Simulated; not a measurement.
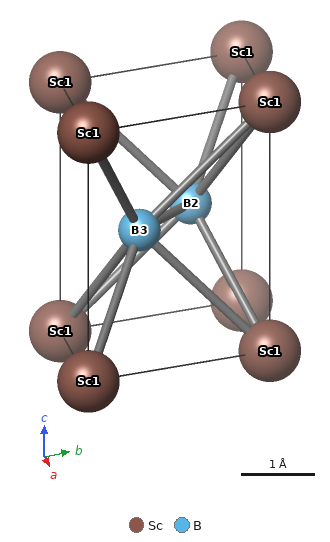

Figure 1. The structure as given in the input (ball-and-stick view of the cell of the calculation, seen at an oblique angle; atoms are numbered from 1 in the order of the input). An atom can appear more than once, as a periodic image.

# ScB₂ (charge +10): single-point calculation

- system: ScB₂ (P6/mmm, 3 atoms in the cell, total charge +10)
- method: DFT, PBE, plane waves, PAW, no spin polarisation

The structure was built on a prototype by a generator; it need not be a known phase. Some settings of this run were made unusual or wrong on purpose. Figures and captions count atoms from 1; the log counts them from 0 in places.

The input
```yaml
crystal:
  lattice:
    - [3.145976100778, 2.852917935158e-11, -4.263288277347e-34]
    - [-1.572988050414, 2.724495222958, 3.267679816199e-34]
    - [-4.616126811288e-34, 1.420346711166e-34, 3.529005400236]
  atoms:
    - { symbol: Sc, position: [-1.319178302302e-33, -1.241968603203e-34, -3.127520734026e-36] }
    - { symbol: B, position: [0.3333333333333, 0.6666666666667, 0.5] }
    - { symbol: B, position: [0.6666666666667, 0.3333333333333, 0.5] }
basis:
  ecutwfc: 420
  ecutrho_ratio: 4
kpoints:
  mp_grid: { grid: [8, 8, 8] }
hamiltonian:
  xc: pbe
scf:
  occupations: { method: gaussian, width: 0.05 }
  max_iter: 75
output:
  forces: true
  stress: true
total_charge: 10
```

Hardware: 4 threads of Arm Neoverse V1, 24 GiB of memory available, shared host.

Launched with:
```bash
dft run input.yaml --threads 4 --pin off --max-ram 8192MiB --backend cpu --events-out ev --progress --plain --runs-dir out
```

Log
```
Engine: dft, aarch64-unknown-linux-gnu
Pseudopotentials: kind: paw
Pseudopotential: Sc, paw, valence charge 11, recommended cutoff 420 eV (normal), Sc.paw
Pseudopotential: B, paw, valence charge 3, recommended cutoff 420 eV (normal), B.paw
Functional definition: PBE
  parameter kappa = 0.804
  parameter beta = 0.06672455060314922
  exchange = pbe_x(kappa = kappa, mu = beta*pi^2/3)
  correlation = pbe_c(beta = beta)
Crystal: 3 atoms, lattice volume = 30.248 Å³
Basis set: ecut = 420 eV, 563 PW (Γ), exchange–correlation on 48×48×48 points (8 copies of the dense FFT grid, shifted against one another)
Bands: 8, of which v1, the nominal top of the filled ones, is band 4 counted from 1 (3 counted from 0)
Symmetry: 24 space group operations
Space group: P6/mmm (ITA 191), of the structure as read, at distance tolerance 3.1e-5 Å
k-points: 50 of 512
Non-local potential: Sc, projectors of the file, l = 0: 3, l = 1: 2, l = 2: 3, l = 3: 1
Non-local potential: B, projectors of the file, l = 0: 2, l = 1: 2, l = 2: 1
PAW form: soft (Blöchl's): semilocal exchange-correlation on the pseudo side does not see the compensation charge
PAW one-centre angular grid: Sc, 590 points (default); XC on 64 Gauss nodes
PAW one-centre angular grid: B, 110 points (default); XC on 64 Gauss nodes
Initial density: superposition of atomic densities (neutral atoms scaled as one to the charged cell's electrons: chi_scale 0, normalization atom), corrected by the library's trained network
Initial wavefunctions: pseudopotential atomic-orbital guess
Functional: x = pbe(κ = 0.804, μ = 0.2195149727645171), c = pbe(β = 0.06672455060314922)
SCF iter   1: F=—  HF=-2568.537534 eV  |F-HF|=—  |Δ(HF+E_count)|=         —  Δρ=5.68e-1  dr2=1.13e2  ethr=1.77e-3  ⟨swp⟩=3.3  Hψ=2770  notcnv=0
preconditioner: auto → none  [insulator: Δε(μ)=29.734 eV  Ē_g=29.832 eV  σ=0.050 eV  W_gap=0.58  n_scr=2 (ndim 8)  ℏωp=15.1 eV  f_vac=0.000  D(μ)=34.42/eV (n_scr^D=1498)  ε∞_Penn≈1.3]
SCF iter   2: F=—  HF=-2525.648604 eV  |F-HF|=—  |Δ(HF+E_count)|=    4.29e1  Δρ=2.35e-1  dr2=2.23e1  ethr=1.77e-3  ⟨swp⟩=4.6  Hψ=1812  notcnv=0  defer=1
SCF iter   3: F=—  HF=-2511.697071 eV  |F-HF|=—  |Δ(HF+E_count)|=    1.40e1  Δρ=5.92e-2  dr2=5.00e-1  ethr=1.77e-3  ⟨swp⟩=7.4  Hψ=3085  notcnv=0
SCF iter   4: F=—  HF=-2512.014096 eV  |F-HF|=—  |Δ(HF+E_count)|=   3.17e-1  Δρ=1.47e-1  dr2=2.63e0  ethr=1.77e-3  ⟨swp⟩=4.8  Hψ=1213  notcnv=0  defer=1  recentre
SCF iter   5: F=—  HF=-2511.505567 eV  |F-HF|=—  |Δ(HF+E_count)|=   5.09e-1  Δρ=3.25e-2  dr2=1.86e-1  ethr=1.77e-3  ⟨swp⟩=3.7  Hψ=1102  notcnv=0
SCF iter   6: F=—  HF=-2511.412969 eV  |F-HF|=—  |Δ(HF+E_count)|=   9.26e-2  Δρ=1.70e-2  dr2=4.09e-2  ethr=1.77e-3  ⟨swp⟩=4.0  Hψ=981  notcnv=0
SCF iter   7: F=—  HF=-2511.393442 eV  |F-HF|=—  |Δ(HF+E_count)|=   1.95e-2  Δρ=1.02e-2  dr2=1.06e-2  ethr=5.84e-4  ⟨swp⟩=3.7  Hψ=839  notcnv=0
SCF iter   8: F=—  HF=-2511.390252 eV  |F-HF|=—  |Δ(HF+E_count)|=   3.19e-3  Δρ=7.69e-3  dr2=5.89e-3  ethr=1.51e-4  ⟨swp⟩=2.0  Hψ=606  notcnv=0
SCF iter   9: F=—  HF=-2511.387600 eV  |F-HF|=—  |Δ(HF+E_count)|=   2.65e-3  Δρ=4.56e-3  dr2=2.07e-3  ethr=8.41e-5  ⟨swp⟩=1.1  Hψ=431  notcnv=0
SCF iter  10: F=—  HF=-2511.386301 eV  |F-HF|=—  |Δ(HF+E_count)|=   1.30e-3  Δρ=1.41e-3  dr2=1.97e-4  ethr=2.96e-5  ⟨swp⟩=2.0  Hψ=518  notcnv=0
SCF iter  11: F=—  HF=-2511.386174 eV  |F-HF|=—  |Δ(HF+E_count)|=   1.27e-4  Δρ=3.04e-4  dr2=9.17e-6  ethr=2.82e-6  ⟨swp⟩=1.9  Hψ=480  notcnv=0
SCF iter  12: F=—  HF=-2511.386239 eV  |F-HF|=—  |Δ(HF+E_count)|=   6.49e-5  Δρ=1.42e-5  dr2=2.17e-8  ethr=1.43e-9  ⟨swp⟩=3.0  Hψ=1490  notcnv=0
SCF iter  13: F=-2511.386239 eV  HF=-2511.386239 eV  |F-HF|=3.64e-12  |Δ(HF+E_count)|=   1.37e-8  Δρ=2.04e-7  dr2=4.07e-12  ethr=3.10e-10  ⟨swp⟩=1.0  Hψ=1182  notcnv=0
SCF 1 converged in 13 iterations: F = -2511.386239 eV  dr2 = 4.07e-12
  greatest PAW one-centre occupation: 0.998 electrons in one spin orbital (limit 2), on the Sc atom at site 0 (counted from 0), in its partial waves of l = 0
```

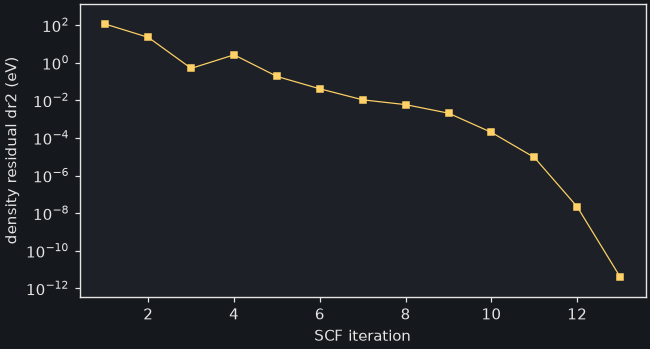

Figure 2. Convergence of the self-consistent field: density residual dr2 against the SCF iteration. The residual comes down, with one marked jump up, by a factor of about 5, at step 4.

```
SCF converged after 13 iterations
Free energy (F): -2511.386239 eV
Harris-Foulkes:  -2511.386239 eV  (|F-HF|=3.64e-12)
Internal energy: -2511.362371 eV  (E = F + TS)
E sigma→0 (E₀):  -2511.374305 eV
Entropy (-TS):   -0.023868 eV (-7.956 meV/atom)
Fermi energy:    -13.312407 eV
--- Per-component energies (eV) ---
  E_band       = -136.790620
  E_kinetic    = 193.734317
  E_local      = -695.159225  (includes V_loc(G=0)·N_el)
  E_nonlocal   = 63.666833
  E_hartree    = 240.455239
  E_xc         = -75.138645
  E_vxc        = -84.487759  (∫ρ·V_xc dr)
  E_paw        = -1089.127001  (= ΣΔE_a)
  E_vpaw       = -95.455260  (= ΣTr[D̂ρ^β])
  E_aug_tail   = 0.000007  (compensation charges beyond the density's cutoff)
  E_ewald      = -1149.793895
  E_smearing   = -0.023868  (= −TS)
  E_closure    = 0.000000  (closes the sum)
  E_deformation_potential = 226.920356  (in the stress; not in F)
  Σ components = -2511.386239   (vs F -2511.386239, Δ=0.00e0)
--- Forces (eV/Å), atoms counted from 1 ---
  atom   1  Sc     0.00000000    -0.00000000     0.00000000
  atom   2  B     -0.00000000     0.00000000     0.00000000
  atom   3  B      0.00000000    -0.00000000    -0.00000000
  max |Σ_I F_I| component: 1.08e-19 eV/Å
--- Stress (GPa, compression-positive) ---
      548.178925      -0.000000       0.000000
       -0.000000     548.178925      -0.000000
        0.000000      -0.000000     377.344417
  P = ⅓ Tr σ = 491.2341 GPa (4912.341 kbar)
```

What the run reported

- outcome: converged
- space group (tolerance 0.01 Å): P6/mmm (191)
- electrons treated: 7
- free energy: −2511.3862 eV
- Fermi energy: −13.312 eV
- pressure: 491.23 GPa
- largest force (length of the vector): under 0.001 eV/Å
- wall time: 0.65 s (CPU time 2 s)
- peak memory: 0.26 GiB

This input holds a deliberate fault: a charge that the system can't hold (`total_charge`). The cell cannot bind or give up so many electrons; the background charge dominates. The run converged all the same; its numbers are those of the faulty input and shouldn't be used. The cell is charged and computed with a neutralising background, so its energy and pressure depend on the cell and aren't those of a real crystal.
